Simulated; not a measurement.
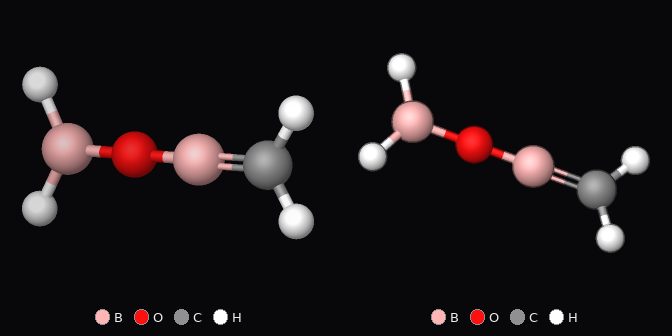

The same structure drawn twice, from different directions.

The geometry was computed by an optimisation with PBE0-D4/def2-TZVP. No frequency run is at hand to confirm it as a minimum.

**Give the formula.**

CH4B2O, 8 atoms: 1 carbon, 4 hydrogen, 2 boron and 1 oxygen.

**Count the bonded pairs by element.**

2 B–O, 2 B–H, 2 C–H, 1 C–B.

**Write the SMILES.**

BOB=C

The PBE0-D4/def2-TZVP relaxation behind this (8 atoms in its input) took 16 s on 2 threads of Intel Xeon 6975P-C. The host was shared, so the time is rough. The program was a development build.
